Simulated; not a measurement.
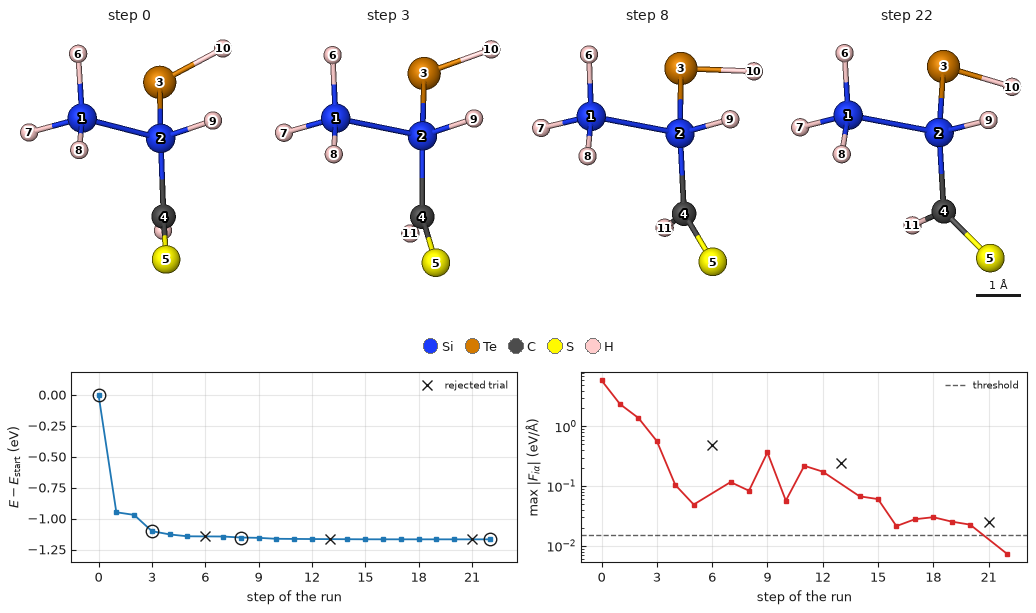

Frames of a relaxation of CH₆SSi₂Te, marked on the history of the run. A ball-and-stick model, seen from a free direction.

The run was meant to prepare an end point of a later path (torsion) calculation, from a guessed geometry; whether the relaxed structure still is that end point isn't judged here.

These are results of RKS B3LYP/def2-SVP, not measurements.

Input file:
```yaml
crystal:
  periodic: [false, false, false]
  atoms:
    - { symbol: Si, position_ang: [-1.431, 0.7747, 0.1216] }
    - { symbol: Si, position_ang: [0.344, -0.3493, 0.6503] }
    - { symbol: Te, position_ang: [2.2235, 1.2232, 0.9053] }
    - { symbol: C, position_ang: [0.8131, -1.5463, -0.6862] }
    - { symbol: S, position_ang: [-0.1707, -2.6297, -0.9968] }
    - { symbol: H, position_ang: [-1.7776, 1.7997, 1.1776] }
    - { symbol: H, position_ang: [-1.2116, 1.5409, -1.1459] }
    - { symbol: H, position_ang: [-2.5743, -0.0848, -0.0643] }
    - { symbol: H, position_ang: [0.125, -1.0441, 1.9583] }
    - { symbol: H, position_ang: [2.44805, 0.75223, 2.51962] }
    - { symbol: H, position_ang: [1.6684, -1.4837, -1.1979] }
basis:
  gaussian: { orbitals: def2-SVP }
hamiltonian:
  xc: b3lyp
relax:
  f_tol: 0.015
  max_steps: 40
```

Launched with:
```bash
dft run input.yaml --threads 2 --pin off --max-ram 3072MiB --backend cpu --events-out ev --progress --plain --runs-dir out
```

**What happens along the run?**

S5 moves most after the best rigid fit: 1.19 Å. Largest moves by element: S 1.19 Å, H 1.07 Å, Te 0.44 Å, Si 0.27 Å, C 0.15 Å. Near-neighbour distances that change, for instance: Si1–Si2 2.166 → 2.366 Å, C4–S5 1.496 → 1.627 Å, C4–H11 0.999 → 1.106 Å, Si2–Te3 2.464 → 2.546 Å. Among the angles between lasting bonds that change: Si2–C4–S5 116.8° → 123.9°, Si2–C4–H11 123.1° → 116.5°, H6–Si1–H7 106.1° → 109.2°. Among other motions, groups turn about Si2–Te3 by about 55°, Si2–C4 by about 50°. Over 19 accepted moves (22 points after the start) the energy falls by 1.168 eV. Largest force component: 5.9 eV/Å at the start, 0.0073 eV/Å at the end. The line search rejected the trial steps at points 6, 13, 21 of the run, counted from 0. From step 0 to 3: S and H atoms move most (0.28 Å), energy −1.101 eV. From step 3 to 8: H10 moves most (0.57 Å), energy −0.052 eV. From step 8 to 22: S5 moves most (0.59 Å), energy −0.015 eV.

Time and hardware: the B3LYP/def2-SVP relaxation behind this (11 atoms in its input) needed 2 min on 2 threads of Arm Neoverse V2, with a peak memory of 0.34 GiB. The host was shared with other jobs. The program was a development build.
